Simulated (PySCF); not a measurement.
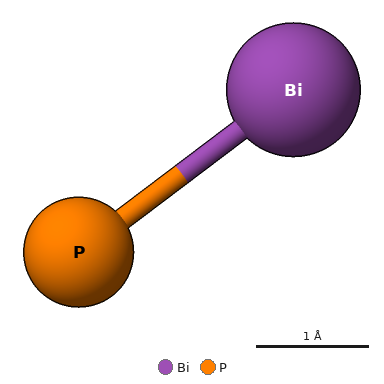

A diatomic species, drawn at its CCSD/def2-SVP (UHF) bond length. Charge +1, doublet. Singly occupied orbitals: π↑. Program: PySCF 2.14.0; Bi def2-SVP with ECP60, P def2-SVP; scalar-relativistic core potentials.

Give the equilibrium distance, the harmonic wavenumber and the dissociation energy to ground-configuration atoms with BP86/def2-SVP (UKS); CCSD(T)/def2-SVP (UHF); CCSD/def2-SVP (UHF); HSE06/def2-SVP (UKS); MN15/def2-SVP (UKS); MP2/def2-SVP (UHF); PBE/def2-SVP (UKS); SCS-MP2/def2-SVP (UHF); r2SCAN/def2-SVP (UKS).

The species is BiP⁺.

```tsv
level	r_e (Å)	ω_e (cm⁻¹)	D_e (eV)
BP86/def2-SVP (UKS)	2.426	391	3.28
CCSD(T)/def2-SVP (UHF)	2.442	366	2.12
CCSD/def2-SVP (UHF)	2.420	388	1.83
HSE06/def2-SVP (UKS)	2.393	387	2.73
MN15/def2-SVP (UKS)	2.364	402	2.63
MP2/def2-SVP (UHF)	2.380	455	1.95
PBE/def2-SVP (UKS)	2.422	394	3.20
SCS-MP2/def2-SVP (UHF)	2.387	439	1.86
r2SCAN/def2-SVP (UKS)	2.403	385	2.69
```

The run warned: large T1 diagnostic; the curve is not smooth near the minimum.
